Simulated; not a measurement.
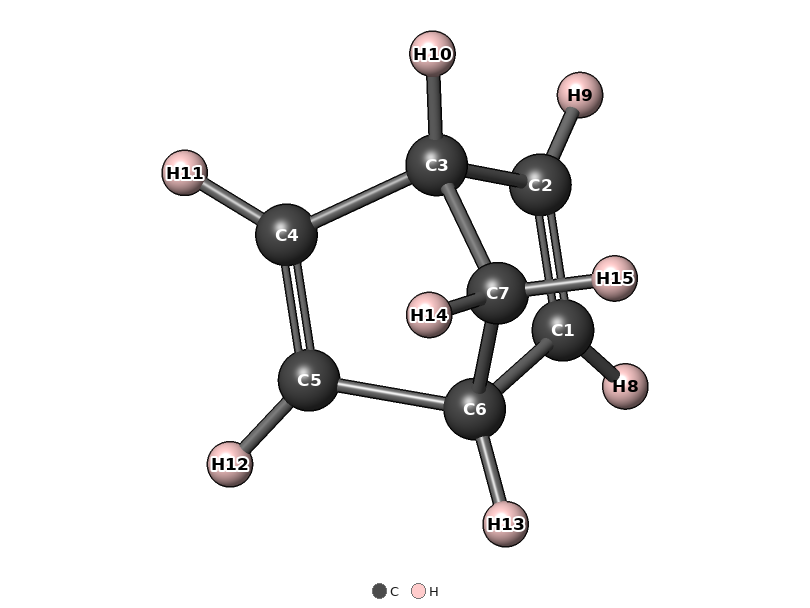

Harmonic vibrations computed with RKS PBE0-D4/def2-TZVP at a stationary point of the same level.

> Is this a minimum or a saddle point?

A minimum: no imaginary frequency, and the lowest mode lies at 428 cm⁻¹.

> List the wavenumbers.

39 modes: 428, 457, 506, 553, 681, 726, 756, 790, 823, 902, 909, 923, 927, 940, 947, 962, 980, 1035, 1083, 1132, 1135, 1183, 1237, 1266, 1267, 1276, 1303, 1347, 1485, 1630, 1673, 3072, 3134, 3139, 3142, 3222, 3224, 3248, 3250 cm⁻¹.

Timing: the PBE0-D4/def2-TZVP vibrational analysis behind this took 95 s of wall time on one NVIDIA H100 GPU, with 2 threads of AMD EPYC 7R13. Shared host and GPU; development build.
